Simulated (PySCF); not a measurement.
C$_{2}$H$_{4}$F$_{3}$N

```csv
atom,x (Å),y (Å),z (Å)
N,-1.5475,-0.1148,-0.1785
C,-0.2587,0.4726,-0.2190
C,0.8374,-0.5354,0.1973
F,0.8776,-1.5929,-0.5794
F,2.0738,-0.0046,0.3036
F,0.7069,-1.0051,1.4849
H,-2.2741,0.4785,-0.5726
H,-1.6024,-0.9972,-0.7960
H,0.0829,0.8330,-1.2027
H,-0.2848,1.2223,0.5525
```

Geometry: GFN2-xTB, MD frame at 250 fs, 300 K.

The calculation used PBE0/pcSseg-1, SCF density, gas phase, non-relativistic (PySCF).

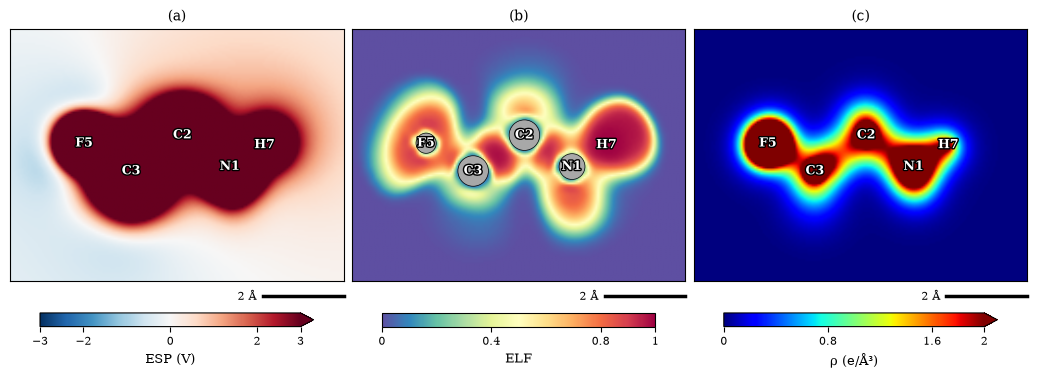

Figure 1. (a) electrostatic potential; (b) ELF; (c) total electron density on the plane of atoms C2, C3 and F5. Grey discs cover the atomic cores in the ELF map.

Question: Describe what can be read from this map.

Answer:
- The section cuts through N, C, F and H sites.
- C–N (1.42 Å): ρ at the midpoint is about 2.1 e/Å³; the ELF peaks at about 0.95 between the atoms, as expected for localised, covalent bonding.
- C–C (1.55 Å): the density is about 1.7 e/Å³ at the midpoint; the ELF peaks at about 1 between the atoms: a shared electron pair.
- N–H (1.02 Å): the density is about 2.8 e/Å³ at the midpoint; the ELF climbs to about 1 towards the hydrogen, as it does in any bond to H; a covalent bond by its length.
- C–F (1.35 Å): ρ at the midpoint is about 2.3 e/Å³, with its minimum of 1.9 e/Å³ about 0.5 Å from C; the ELF peaks at about 0.85 between the atoms: a shared but strongly polarised pair.
- The ELF also peaks beside F5, away from the bonds: lone-pair regions.
- In this plane, outside the dense part of the molecule, the potential is most negative (−0.8 V) near F5.

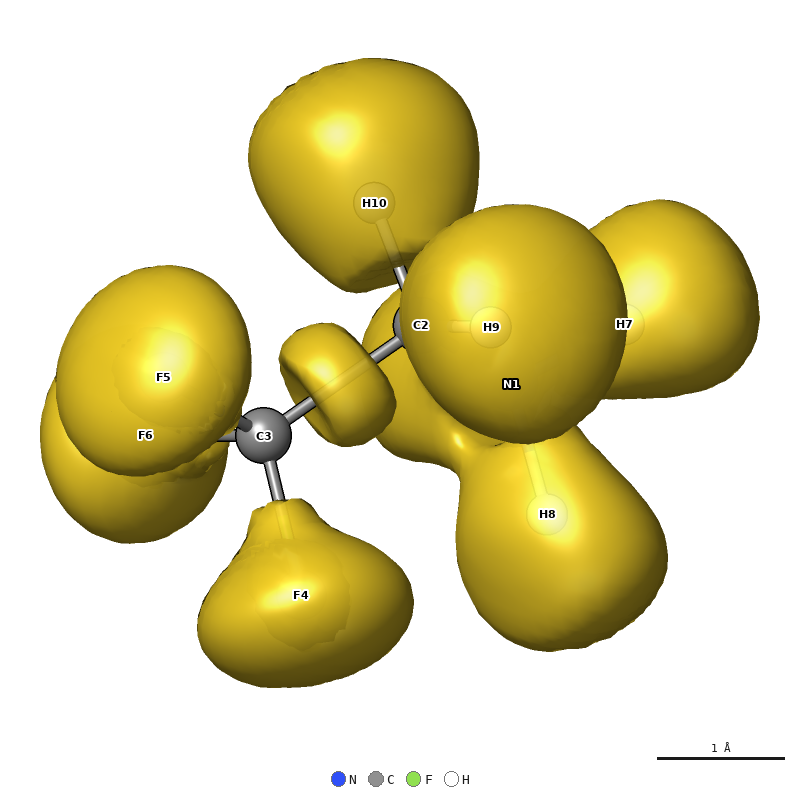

Figure 2. Isosurface of the ELF at 0.75 (yellow), seen at a tilt. Core shells and regions of very low density are left out.

Question: What do the ELF domains correspond to?

Answer: The ELF exceeds this value in one region between bonded C–C atoms (shared pairs), two regions around hydrogen nuclei, three regions on F in which the atom's valence shell and bonds are merged and one joined region spread over several atoms (H, N), in which their bonds and any lone pairs are merged.


C–F (1.31 Å): the ELF peaks at about 0.85 between the atoms: a polar covalent bond.

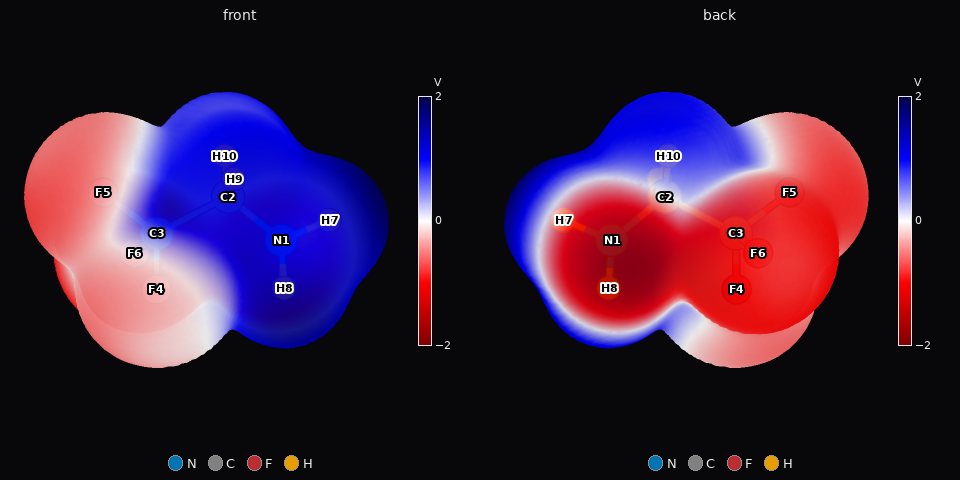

Figure 3. The electrostatic potential painted on the density surface at 0.002 e/bohr³, seen from the front and from behind; the colour scale runs from red (negative) to blue (positive).

Question: Which sites attract a positive test charge, and which a negative one?

Answer: A positive charge is drawn to the negative regions and a negative charge to the positive ones. The most negative region (about −1.7 V, or −39 kcal/mol for a unit charge) lies over N1, the most positive (about +1.9 V, or +44 kcal/mol for a unit charge) over H7. N1 is a likely acceptor of a hydrogen bond.

Question: What dipole moment does the calculation give?

Answer: Its dipole moment is 3.44 D.

Cost: the PBE0/pcSseg-1 NMR shielding run behind this (10 atoms in its input) took 18 s of wall time on one thread of Arm Neoverse N1, with a peak memory of 0.56 GiB. The host was shared with other jobs.
